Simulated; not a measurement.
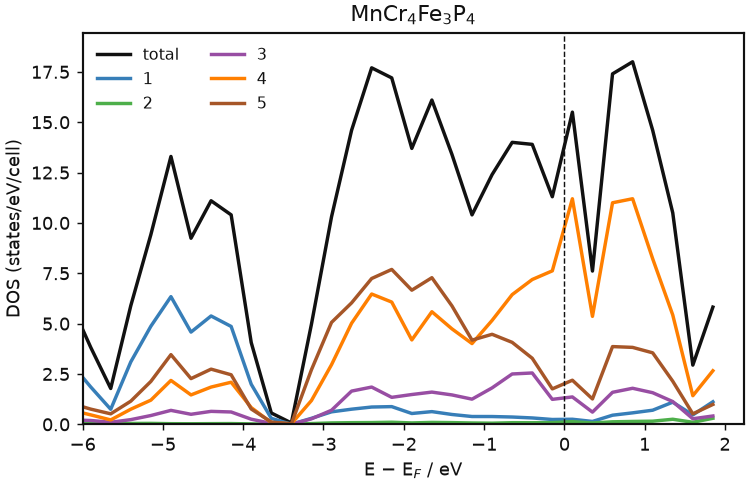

Density of states. Energies are counted from the Fermi level. The partial curves are projected on Löwdin-orthogonalised atomic shells.

The material is MnCr$_{4}$Fe$_{3}$P$_{4}$ (defect cell), 12 atoms in the cell.

Computed with an electronic-structure code: DFT with a composed functional (PBE-form (κ = 0.478, μ = 0.1022) exchange, PBE correlation), PAW plane waves, Ueff = 2.46 eV on Cr d; Ueff = 5.65 eV on Fe d, no spin polarisation, 3×5×3 k mesh, 420 eV cutoff, Fermi-Dirac smearing of 0.015 eV.

Q: The numbered curves are projections. Which is which? The candidates: Cr 3d, Fe 3d, Mn 3d, P 3p, P 3s.

A: 1 is P 3p; 2 is P 3s; 3 is Mn 3d; 4 is Cr 3d; 5 is Fe 3d.

Q: Metal or insulator, and how many states lie at the Fermi level?

A: It is a metal. The density of states at the Fermi level is about 13 per eV and cell (mean within 0.25 eV), or 1.1 per atom.

The run has no spin polarisation, so a magnetic state may lie lower. The atoms aren't at rest in this cell (largest force 2.0 eV/Å), so the relaxed material can differ.

The run behind this (12 atoms in its input) needed 4.4 min of wall time on one thread (processor not recorded). The program was a development build.
